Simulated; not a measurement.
Molecular dynamics, with input and output: CH₅SSi (charge +1) (part 1 of 5)

The run: molecular dynamics of CH₅SSi, charge +1. Method and program: UKS B3LYP/STO-3G.

It belongs to a series of runs on one base structure; here: dynamics from the start.

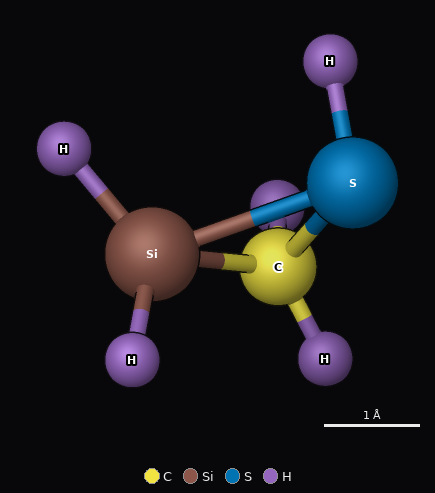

Fig. 1: The starting structure (ball-and-stick view, seen at a tilt). Bond lengths as drawn: C–H 1.10 Å, C–S 1.91 Å, C–Si 1.85 Å, H–S 1.37 Å, H–Si 1.45 Å and S–Si 2.25 Å.

Input:
```yaml
crystal:
  periodic: [false, false, false]
  atoms:
    - { symbol: C, position_ang: [-0.682192, 0.091423, -0.660297] }
    - { symbol: Si, position_ang: [0.80132, 0.666348, 0.280009] }
    - { symbol: S, position_ang: [-0.696281, -0.853003, 0.995607] }
    - { symbol: H, position_ang: [-0.588432, -0.580264, -1.525359] }
    - { symbol: H, position_ang: [-1.565431, 0.743566, -0.723244] }
    - { symbol: H, position_ang: [0.689987, 1.864976, 1.083559] }
    - { symbol: H, position_ang: [2.076282, 0.033319, 0.015872] }
    - { symbol: H, position_ang: [-0.035234, -1.966356, 0.533853] }
total_charge: 1
magnetization:
  spin_polarized: true
basis:
  gaussian: { orbitals: STO-3G }
hamiltonian:
  xc: b3lyp
md:
  timestep: 0.5
  n_steps: 150
  ensemble: nvt_langevin
  temperature: 1500.0
  initial_velocities: maxwell_boltzmann
  seed: 648331
  friction: 0.01
```

Launch command:
```bash
dft run input.yaml --threads 1 --pin off --max-ram 2048MiB --backend cpu --events-out ev --progress --plain --runs-dir out
```

What the program printed:
```
Engine: dft, x86_64-unknown-linux-gnu
Functional definition: B3LYP
  parameter a0 = 0.2
  parameter ax = 0.72
  parameter ac = 0.81
  exchange = (1 - a0 - ax)*slater_x + ax*b88_x + a0*exact_x
  correlation = (1 - ac)*vwn_rpa_c + ac*lyp_c
368 factors; integrals over basis functions are off by at most 1.3e-5 eV
mean field evaluation 1: about -19600.3187 eV, gradient 1.5e1 eV
mean field evaluation 2: about -19599.8303 eV, gradient 1.8e1 eV
mean field evaluation 4: about -19601.8514 eV, gradient 5.0e-1 eV
mean field evaluation 8: about -19601.8196 eV, gradient 3.0e-3 eV
mean field -19601.81961471 eV, -720.3535842499 hartree, gradient 4.7e-5 eV, S^2 0.000000; 0 other end points of the search recorded, 0 dependent functions left out
the calculation of the forces begins
reference -19601.81978489 eV, -720.3535905042 hartree; 20, 20 occupied and 8, 8 virtual orbitals, 368 factors
md step     0: t =     0.00 fs  T =  1312.5 K  F+E_penalty+E_count = -19601.81961471 eV  E_kin = 1.357230 eV  (22 SCF iters)
these checks for a lower state are left out or cut short: starts, cluster_reference, orbital_swaps, neighbouring_geometries, increment
368 factors; integrals over basis functions are off by at most 1.3e-5 eV
mean field evaluation 16: about -19601.7991 eV, gradient 2.7e-5 eV
mean field -19601.79908725 eV, -720.3528298800 hartree, gradient 6.5e-5 eV, S^2 0.000000; 0 other end points of the search recorded, 0 dependent functions left out
the calculation of the forces begins
reference -19601.79925731 eV, -720.3528361293 hartree; 20, 20 occupied and 8, 8 virtual orbitals, 368 factors
md step     1: t =     0.50 fs  T =  1442.8 K  F+E_penalty+E_count = -19601.79908725 eV  E_kin = 1.491956 eV  (24 SCF iters)
[... from here on the SCF iterations and repeated set-up lines of each step are left out, up to the last step ...]
md step     2: t =     1.00 fs  T =  1294.3 K  F+E_penalty+E_count = -19601.74196915 eV  E_kin = 1.338410 eV  (24 SCF iters)
md step     3: t =     1.50 fs  T =  1264.0 K  F+E_penalty+E_count = -19601.66172929 eV  E_kin = 1.307106 eV  (24 SCF iters)
md step     4: t =     2.00 fs  T =  1115.6 K  F+E_penalty+E_count = -19601.57711338 eV  E_kin = 1.153625 eV  (24 SCF iters)
md step     5: t =     2.50 fs  T =  1005.4 K  F+E_penalty+E_count = -19601.51584362 eV  E_kin = 1.039625 eV  (24 SCF iters)
md step     6: t =     3.00 fs  T =   956.0 K  F+E_penalty+E_count = -19601.48276402 eV  E_kin = 0.988571 eV  (23 SCF iters)
md step     7: t =     3.50 fs  T =   926.4 K  F+E_penalty+E_count = -19601.46893848 eV  E_kin = 0.957938 eV  (24 SCF iters)
md step     8: t =     4.00 fs  T =  1033.6 K  F+E_penalty+E_count = -19601.46280298 eV  E_kin = 1.068867 eV  (23 SCF iters)
md step     9: t =     4.50 fs  T =   940.7 K  F+E_penalty+E_count = -19601.45419255 eV  E_kin = 0.972772 eV  (23 SCF iters)
md step    10: t =     5.00 fs  T =   887.0 K  F+E_penalty+E_count = -19601.43989511 eV  E_kin = 0.917255 eV  (24 SCF iters)
md step    11: t =     5.50 fs  T =   863.1 K  F+E_penalty+E_count = -19601.41924672 eV  E_kin = 0.892477 eV  (24 SCF iters)
md step    12: t =     6.00 fs  T =   779.7 K  F+E_penalty+E_count = -19601.39241556 eV  E_kin = 0.806242 eV  (24 SCF iters)
md step    13: t =     6.50 fs  T =   763.2 K  F+E_penalty+E_count = -19601.36045341 eV  E_kin = 0.789194 eV  (24 SCF iters)
md step    14: t =     7.00 fs  T =   654.4 K  F+E_penalty+E_count = -19601.32750922 eV  E_kin = 0.676753 eV  (24 SCF iters)
md step    15: t =     7.50 fs  T =   583.2 K  F+E_penalty+E_count = -19601.29767088 eV  E_kin = 0.603045 eV  (24 SCF iters)
md step    16: t =     8.00 fs  T =   622.3 K  F+E_penalty+E_count = -19601.27315271 eV  E_kin = 0.643551 eV  (24 SCF iters)
md step    17: t =     8.50 fs  T =   664.6 K  F+E_penalty+E_count = -19601.25297490 eV  E_kin = 0.687301 eV  (24 SCF iters)
md step    18: t =     9.00 fs  T =   665.8 K  F+E_penalty+E_count = -19601.24191339 eV  E_kin = 0.688541 eV  (23 SCF iters)
md step    19: t =     9.50 fs  T =   673.0 K  F+E_penalty+E_count = -19601.24726898 eV  E_kin = 0.695915 eV  (25 SCF iters)
md step    20: t =    10.00 fs  T =   765.0 K  F+E_penalty+E_count = -19601.28236875 eV  E_kin = 0.791118 eV  (24 SCF iters)
md step    21: t =    10.50 fs  T =   859.7 K  F+E_penalty+E_count = -19601.34351950 eV  E_kin = 0.889026 eV  (24 SCF iters)
md step    22: t =    11.00 fs  T =   905.1 K  F+E_penalty+E_count = -19601.40347460 eV  E_kin = 0.935992 eV  (25 SCF iters)
md step    23: t =    11.50 fs  T =   937.0 K  F+E_penalty+E_count = -19601.44177808 eV  E_kin = 0.968897 eV  (25 SCF iters)
md step    24: t =    12.00 fs  T =   967.4 K  F+E_penalty+E_count = -19601.44372818 eV  E_kin = 1.000341 eV  (25 SCF iters)
md step    25: t =    12.50 fs  T =   841.3 K  F+E_penalty+E_count = -19601.40953976 eV  E_kin = 0.870015 eV  (25 SCF iters)
md step    26: t =    13.00 fs  T =   798.8 K  F+E_penalty+E_count = -19601.35734175 eV  E_kin = 0.825975 eV  (24 SCF iters)
md step    27: t =    13.50 fs  T =   748.1 K  F+E_penalty+E_count = -19601.31826608 eV  E_kin = 0.773589 eV  (24 SCF iters)
md step    28: t =    14.00 fs  T =   767.2 K  F+E_penalty+E_count = -19601.30244519 eV  E_kin = 0.793297 eV  (23 SCF iters)
md step    29: t =    14.50 fs  T =   831.6 K  F+E_penalty+E_count = -19601.29908386 eV  E_kin = 0.859908 eV  (23 SCF iters)
md step    30: t =    15.00 fs  T =   806.4 K  F+E_penalty+E_count = -19601.30128200 eV  E_kin = 0.833836 eV  (23 SCF iters)
md step    31: t =    15.50 fs  T =   726.2 K  F+E_penalty+E_count = -19601.30161610 eV  E_kin = 0.750946 eV  (24 SCF iters)
md step    32: t =    16.00 fs  T =   733.0 K  F+E_penalty+E_count = -19601.29271599 eV  E_kin = 0.758011 eV  (24 SCF iters)
md step    33: t =    16.50 fs  T =   704.4 K  F+E_penalty+E_count = -19601.27335927 eV  E_kin = 0.728371 eV  (24 SCF iters)
md step    34: t =    17.00 fs  T =   656.2 K  F+E_penalty+E_count = -19601.24553039 eV  E_kin = 0.678515 eV  (24 SCF iters)
md step    35: t =    17.50 fs  T =   651.5 K  F+E_penalty+E_count = -19601.21166516 eV  E_kin = 0.673668 eV  (24 SCF iters)
md step    36: t =    18.00 fs  T =   584.6 K  F+E_penalty+E_count = -19601.17615968 eV  E_kin = 0.604572 eV  (24 SCF iters)
md step    37: t =    18.50 fs  T =   582.8 K  F+E_penalty+E_count = -19601.14912977 eV  E_kin = 0.602712 eV  (24 SCF iters)
md step    38: t =    19.00 fs  T =   529.1 K  F+E_penalty+E_count = -19601.13692411 eV  E_kin = 0.547124 eV  (24 SCF iters)
md step    39: t =    19.50 fs  T =   547.1 K  F+E_penalty+E_count = -19601.15102688 eV  E_kin = 0.565764 eV  (24 SCF iters)
md step    40: t =    20.00 fs  T =   606.3 K  F+E_penalty+E_count = -19601.18631150 eV  E_kin = 0.626989 eV  (24 SCF iters)
md step    41: t =    20.50 fs  T =   616.4 K  F+E_penalty+E_count = -19601.21998160 eV  E_kin = 0.637372 eV  (25 SCF iters)
md step    42: t =    21.00 fs  T =   666.4 K  F+E_penalty+E_count = -19601.24413647 eV  E_kin = 0.689129 eV  (25 SCF iters)
md step    43: t =    21.50 fs  T =   601.5 K  F+E_penalty+E_count = -19601.24971293 eV  E_kin = 0.622013 eV  (24 SCF iters)
md step    44: t =    22.00 fs  T =   614.5 K  F+E_penalty+E_count = -19601.24251000 eV  E_kin = 0.635457 eV  (25 SCF iters)
md step    45: t =    22.50 fs  T =   619.4 K  F+E_penalty+E_count = -19601.23231609 eV  E_kin = 0.640482 eV  (25 SCF iters)
md step    46: t =    23.00 fs  T =   610.5 K  F+E_penalty+E_count = -19601.22451507 eV  E_kin = 0.631278 eV  (25 SCF iters)
md step    47: t =    23.50 fs  T =   577.8 K  F+E_penalty+E_count = -19601.22294743 eV  E_kin = 0.597541 eV  (25 SCF iters)
md step    48: t =    24.00 fs  T =   611.0 K  F+E_penalty+E_count = -19601.23439375 eV  E_kin = 0.631862 eV  (24 SCF iters)
md step    49: t =    24.50 fs  T =   623.5 K  F+E_penalty+E_count = -19601.26615953 eV  E_kin = 0.644791 eV  (24 SCF iters)
md step    50: t =    25.00 fs  T =   701.2 K  F+E_penalty+E_count = -19601.31547869 eV  E_kin = 0.725116 eV  (22 SCF iters)
md step    51: t =    25.50 fs  T =   788.8 K  F+E_penalty+E_count = -19601.36703609 eV  E_kin = 0.815732 eV  (23 SCF iters)
md step    52: t =    26.00 fs  T =   766.0 K  F+E_penalty+E_count = -19601.40396453 eV  E_kin = 0.792085 eV  (23 SCF iters)
md step    53: t =    26.50 fs  T =   789.0 K  F+E_penalty+E_count = -19601.42605915 eV  E_kin = 0.815932 eV  (23 SCF iters)
md step    54: t =    27.00 fs  T =   843.4 K  F+E_penalty+E_count = -19601.43812307 eV  E_kin = 0.872104 eV  (23 SCF iters)
md step    55: t =    27.50 fs  T =   832.8 K  F+E_penalty+E_count = -19601.43835061 eV  E_kin = 0.861204 eV  (23 SCF iters)
md step    56: t =    28.00 fs  T =   896.2 K  F+E_penalty+E_count = -19601.42446265 eV  E_kin = 0.926760 eV  (23 SCF iters)
md step    57: t =    28.50 fs  T =   921.9 K  F+E_penalty+E_count = -19601.40551222 eV  E_kin = 0.953329 eV  (23 SCF iters)
md step    58: t =    29.00 fs  T =   955.0 K  F+E_penalty+E_count = -19601.38540111 eV  E_kin = 0.987584 eV  (23 SCF iters)
md step    59: t =    29.50 fs  T =   936.3 K  F+E_penalty+E_count = -19601.36693403 eV  E_kin = 0.968246 eV  (24 SCF iters)
md step    60: t =    30.00 fs  T =   920.3 K  F+E_penalty+E_count = -19601.35060983 eV  E_kin = 0.951674 eV  (23 SCF iters)
md step    61: t =    30.50 fs  T =   814.0 K  F+E_penalty+E_count = -19601.32909432 eV  E_kin = 0.841706 eV  (23 SCF iters)
md step    62: t =    31.00 fs  T =   783.1 K  F+E_penalty+E_count = -19601.30649667 eV  E_kin = 0.809761 eV  (24 SCF iters)
md step    63: t =    31.50 fs  T =   774.1 K  F+E_penalty+E_count = -19601.28922385 eV  E_kin = 0.800502 eV  (25 SCF iters)
md step    64: t =    32.00 fs  T =   822.2 K  F+E_penalty+E_count = -19601.27156137 eV  E_kin = 0.850183 eV  (25 SCF iters)
md step    65: t =    32.50 fs  T =   838.9 K  F+E_penalty+E_count = -19601.25362552 eV  E_kin = 0.867441 eV  (25 SCF iters)
md step    66: t =    33.00 fs  T =   851.2 K  F+E_penalty+E_count = -19601.24946782 eV  E_kin = 0.880258 eV  (25 SCF iters)
md step    67: t =    33.50 fs  T =   817.9 K  F+E_penalty+E_count = -19601.24562633 eV  E_kin = 0.845723 eV  (25 SCF iters)
md step    68: t =    34.00 fs  T =   788.7 K  F+E_penalty+E_count = -19601.22438128 eV  E_kin = 0.815610 eV  (25 SCF iters)
md step    69: t =    34.50 fs  T =   750.9 K  F+E_penalty+E_count = -19601.17929523 eV  E_kin = 0.776534 eV  (24 SCF iters)
md step    70: t =    35.00 fs  T =   698.2 K  F+E_penalty+E_count = -19601.11861931 eV  E_kin = 0.721947 eV  (23 SCF iters)
md step    71: t =    35.50 fs  T =   589.2 K  F+E_penalty+E_count = -19601.06775053 eV  E_kin = 0.609325 eV  (23 SCF iters)
md step    72: t =    36.00 fs  T =   573.1 K  F+E_penalty+E_count = -19601.04566694 eV  E_kin = 0.592592 eV  (24 SCF iters)
md step    73: t =    36.50 fs  T =   663.5 K  F+E_penalty+E_count = -19601.06655656 eV  E_kin = 0.686157 eV  (25 SCF iters)
md step    74: t =    37.00 fs  T =   680.4 K  F+E_penalty+E_count = -19601.12206294 eV  E_kin = 0.703540 eV  (25 SCF iters)
md step    75: t =    37.50 fs  T =   813.5 K  F+E_penalty+E_count = -19601.18367430 eV  E_kin = 0.841175 eV  (25 SCF iters)
md step    76: t =    38.00 fs  T =   826.8 K  F+E_penalty+E_count = -19601.23807541 eV  E_kin = 0.854996 eV  (25 SCF iters)
md step    77: t =    38.50 fs  T =   939.0 K  F+E_penalty+E_count = -19601.27894377 eV  E_kin = 0.971028 eV  (25 SCF iters)
md step    78: t =    39.00 fs  T =   952.4 K  F+E_penalty+E_count = -19601.29127882 eV  E_kin = 0.984822 eV  (25 SCF iters)
md step    79: t =    39.50 fs  T =   931.6 K  F+E_penalty+E_count = -19601.26860933 eV  E_kin = 0.963342 eV  (24 SCF iters)
md step    80: t =    40.00 fs  T =   881.8 K  F+E_penalty+E_count = -19601.22158838 eV  E_kin = 0.911858 eV  (24 SCF iters)
md step    81: t =    40.50 fs  T =   788.4 K  F+E_penalty+E_count = -19601.15848200 eV  E_kin = 0.815269 eV  (24 SCF iters)
md step    82: t =    41.00 fs  T =   719.9 K  F+E_penalty+E_count = -19601.09896771 eV  E_kin = 0.744463 eV  (24 SCF iters)
md step    83: t =    41.50 fs  T =   747.4 K  F+E_penalty+E_count = -19601.05770514 eV  E_kin = 0.772829 eV  (24 SCF iters)
md step    84: t =    42.00 fs  T =   673.4 K  F+E_penalty+E_count = -19601.02860005 eV  E_kin = 0.696305 eV  (25 SCF iters)
md step    85: t =    42.50 fs  T =   658.2 K  F+E_penalty+E_count = -19601.01173108 eV  E_kin = 0.680662 eV  (25 SCF iters)
md step    86: t =    43.00 fs  T =   689.3 K  F+E_penalty+E_count = -19601.00182519 eV  E_kin = 0.712782 eV  (24 SCF iters)
md step    87: t =    43.50 fs  T =   728.0 K  F+E_penalty+E_count = -19600.99994107 eV  E_kin = 0.752821 eV  (25 SCF iters)
md step    88: t =    44.00 fs  T =   720.6 K  F+E_penalty+E_count = -19600.99847432 eV  E_kin = 0.745113 eV  (25 SCF iters)
md step    89: t =    44.50 fs  T =   636.7 K  F+E_penalty+E_count = -19600.98695815 eV  E_kin = 0.658425 eV  (24 SCF iters)
md step    90: t =    45.00 fs  T =   685.7 K  F+E_penalty+E_count = -19600.95925483 eV  E_kin = 0.709019 eV  (25 SCF iters)
md step    91: t =    45.50 fs  T =   682.7 K  F+E_penalty+E_count = -19600.90864447 eV  E_kin = 0.706013 eV  (25 SCF iters)
md step    92: t =    46.00 fs  T =   603.6 K  F+E_penalty+E_count = -19600.84508462 eV  E_kin = 0.624198 eV  (24 SCF iters)
md step    93: t =    46.50 fs  T =   480.5 K  F+E_penalty+E_count = -19600.78504569 eV  E_kin = 0.496890 eV  (24 SCF iters)
md step    94: t =    47.00 fs  T =   453.2 K  F+E_penalty+E_count = -19600.74315187 eV  E_kin = 0.468614 eV  (25 SCF iters)
md step    95: t =    47.50 fs  T =   467.3 K  F+E_penalty+E_count = -19600.72980567 eV  E_kin = 0.483271 eV  (24 SCF iters)
md step    96: t =    48.00 fs  T =   559.1 K  F+E_penalty+E_count = -19600.75034130 eV  E_kin = 0.578106 eV  (24 SCF iters)
md step    97: t =    48.50 fs  T =   603.7 K  F+E_penalty+E_count = -19600.78734820 eV  E_kin = 0.624225 eV  (24 SCF iters)
md step    98: t =    49.00 fs  T =   665.9 K  F+E_penalty+E_count = -19600.81795754 eV  E_kin = 0.688642 eV  (24 SCF iters)
md step    99: t =    49.50 fs  T =   650.8 K  F+E_penalty+E_count = -19600.82948939 eV  E_kin = 0.672995 eV  (23 SCF iters)
md step   100: t =    50.00 fs  T =   644.8 K  F+E_penalty+E_count = -19600.81977833 eV  E_kin = 0.666733 eV  (25 SCF iters)
md step   101: t =    50.50 fs  T =   629.0 K  F+E_penalty+E_count = -19600.79908404 eV  E_kin = 0.650454 eV  (26 SCF iters)
md step   102: t =    51.00 fs  T =   571.4 K  F+E_penalty+E_count = -19600.77883966 eV  E_kin = 0.590864 eV  (25 SCF iters)
md step   103: t =    51.50 fs  T =   529.3 K  F+E_penalty+E_count = -19600.76847074 eV  E_kin = 0.547299 eV  (25 SCF iters)
md step   104: t =    52.00 fs  T =   496.0 K  F+E_penalty+E_count = -19600.77305878 eV  E_kin = 0.512862 eV  (25 SCF iters)
md step   105: t =    52.50 fs  T =   527.5 K  F+E_penalty+E_count = -19600.79969531 eV  E_kin = 0.545466 eV  (26 SCF iters)
md step   106: t =    53.00 fs  T =   522.1 K  F+E_penalty+E_count = -19600.84490598 eV  E_kin = 0.539920 eV  (26 SCF iters)
md step   107: t =    53.50 fs  T =   599.1 K  F+E_penalty+E_count = -19600.89363221 eV  E_kin = 0.619505 eV  (26 SCF iters)
md step   108: t =    54.00 fs  T =   670.7 K  F+E_penalty+E_count = -19600.93347731 eV  E_kin = 0.693595 eV  (25 SCF iters)
md step   109: t =    54.50 fs  T =   726.3 K  F+E_penalty+E_count = -19600.95794235 eV  E_kin = 0.751048 eV  (25 SCF iters)
md step   110: t =    55.00 fs  T =   766.2 K  F+E_penalty+E_count = -19600.97847034 eV  E_kin = 0.792362 eV  (24 SCF iters)
md step   111: t =    55.50 fs  T =   761.0 K  F+E_penalty+E_count = -19601.00496567 eV  E_kin = 0.786975 eV  (23 SCF iters)
md step   112: t =    56.00 fs  T =   814.4 K  F+E_penalty+E_count = -19601.02774747 eV  E_kin = 0.842163 eV  (23 SCF iters)
md step   113: t =    56.50 fs  T =   842.0 K  F+E_penalty+E_count = -19601.04100833 eV  E_kin = 0.870680 eV  (23 SCF iters)
md step   114: t =    57.00 fs  T =   846.1 K  F+E_penalty+E_count = -19601.03464748 eV  E_kin = 0.874984 eV  (23 SCF iters)
md step   115: t =    57.50 fs  T =   781.4 K  F+E_penalty+E_count = -19601.00816937 eV  E_kin = 0.808007 eV  (24 SCF iters)
md step   116: t =    58.00 fs  T =   786.7 K  F+E_penalty+E_count = -19600.97772694 eV  E_kin = 0.813460 eV  (24 SCF iters)
md step   117: t =    58.50 fs  T =   752.2 K  F+E_penalty+E_count = -19600.95673696 eV  E_kin = 0.777803 eV  (23 SCF iters)
md step   118: t =    59.00 fs  T =   810.7 K  F+E_penalty+E_count = -19600.95841095 eV  E_kin = 0.838379 eV  (24 SCF iters)
md step   119: t =    59.50 fs  T =   844.8 K  F+E_penalty+E_count = -19600.97442827 eV  E_kin = 0.873580 eV  (24 SCF iters)
md step   120: t =    60.00 fs  T =   828.0 K  F+E_penalty+E_count = -19600.99127368 eV  E_kin = 0.856261 eV  (23 SCF iters)
md step   121: t =    60.50 fs  T =   825.1 K  F+E_penalty+E_count = -19600.99339518 eV  E_kin = 0.853206 eV  (23 SCF iters)
md step   122: t =    61.00 fs  T =   786.2 K  F+E_penalty+E_count = -19600.96976421 eV  E_kin = 0.813016 eV  (23 SCF iters)
md step   123: t =    61.50 fs  T =   686.4 K  F+E_penalty+E_count = -19600.91672416 eV  E_kin = 0.709822 eV  (23 SCF iters)
md step   124: t =    62.00 fs  T =   640.9 K  F+E_penalty+E_count = -19600.82884830 eV  E_kin = 0.662790 eV  (24 SCF iters)
md step   125: t =    62.50 fs  T =   568.0 K  F+E_penalty+E_count = -19600.71090752 eV  E_kin = 0.587397 eV  (24 SCF iters)
md step   126: t =    63.00 fs  T =   484.9 K  F+E_penalty+E_count = -19600.59063479 eV  E_kin = 0.501379 eV  (25 SCF iters)
md step   127: t =    63.50 fs  T =   382.3 K  F+E_penalty+E_count = -19600.51386387 eV  E_kin = 0.395353 eV  (24 SCF iters)
md step   128: t =    64.00 fs  T =   379.9 K  F+E_penalty+E_count = -19600.50338143 eV  E_kin = 0.392894 eV  (25 SCF iters)
md step   129: t =    64.50 fs  T =   429.4 K  F+E_penalty+E_count = -19600.54815869 eV  E_kin = 0.443994 eV  (24 SCF iters)
md step   130: t =    65.00 fs  T =   517.5 K  F+E_penalty+E_count = -19600.64573524 eV  E_kin = 0.535097 eV  (25 SCF iters)
md step   131: t =    65.50 fs  T =   623.4 K  F+E_penalty+E_count = -19600.77179058 eV  E_kin = 0.644636 eV  (26 SCF iters)
md step   132: t =    66.00 fs  T =   700.0 K  F+E_penalty+E_count = -19600.88146420 eV  E_kin = 0.723841 eV  (26 SCF iters)
md step   133: t =    66.50 fs  T =   840.0 K  F+E_penalty+E_count = -19600.95595830 eV  E_kin = 0.868669 eV  (25 SCF iters)
md step   134: t =    67.00 fs  T =   961.1 K  F+E_penalty+E_count = -19600.98329736 eV  E_kin = 0.993850 eV  (25 SCF iters)
md step   135: t =    67.50 fs  T =   884.3 K  F+E_penalty+E_count = -19600.96036803 eV  E_kin = 0.914452 eV  (26 SCF iters)
md step   136: t =    68.00 fs  T =   852.8 K  F+E_penalty+E_count = -19600.90869937 eV  E_kin = 0.881845 eV  (24 SCF iters)
md step   137: t =    68.50 fs  T =   820.7 K  F+E_penalty+E_count = -19600.84108207 eV  E_kin = 0.848711 eV  (25 SCF iters)
md step   138: t =    69.00 fs  T =   836.3 K  F+E_penalty+E_count = -19600.77237066 eV  E_kin = 0.864774 eV  (25 SCF iters)
md step   139: t =    69.50 fs  T =   714.7 K  F+E_penalty+E_count = -19600.72617329 eV  E_kin = 0.739105 eV  (25 SCF iters)
md step   140: t =    70.00 fs  T =   800.5 K  F+E_penalty+E_count = -19600.71199695 eV  E_kin = 0.827785 eV  (25 SCF iters)
md step   141: t =    70.50 fs  T =   706.1 K  F+E_penalty+E_count = -19600.72295572 eV  E_kin = 0.730173 eV  (25 SCF iters)
md step   142: t =    71.00 fs  T =   712.8 K  F+E_penalty+E_count = -19600.75719315 eV  E_kin = 0.737074 eV  (25 SCF iters)
md step   143: t =    71.50 fs  T =   723.6 K  F+E_penalty+E_count = -19600.81378767 eV  E_kin = 0.748304 eV  (25 SCF iters)
md step   144: t =    72.00 fs  T =   814.6 K  F+E_penalty+E_count = -19600.89536149 eV  E_kin = 0.842411 eV  (25 SCF iters)
md step   145: t =    72.50 fs  T =   977.8 K  F+E_penalty+E_count = -19600.99917214 eV  E_kin = 1.011141 eV  (25 SCF iters)
md step   146: t =    73.00 fs  T =  1179.0 K  F+E_penalty+E_count = -19601.10569861 eV  E_kin = 1.219151 eV  (25 SCF iters)
md step   147: t =    73.50 fs  T =  1197.3 K  F+E_penalty+E_count = -19601.19539678 eV  E_kin = 1.238055 eV  (25 SCF iters)
md step   148: t =    74.00 fs  T =  1303.2 K  F+E_penalty+E_count = -19601.25202479 eV  E_kin = 1.347650 eV  (25 SCF iters)
```

The B3LYP/STO-3G dynamics run behind this (8 atoms in its input) took 2.9 min (wall time) on one thread of Intel Xeon Platinum 8488C (Sapphire Rapids). The host was shared, so the time is rough. The program was a development build.
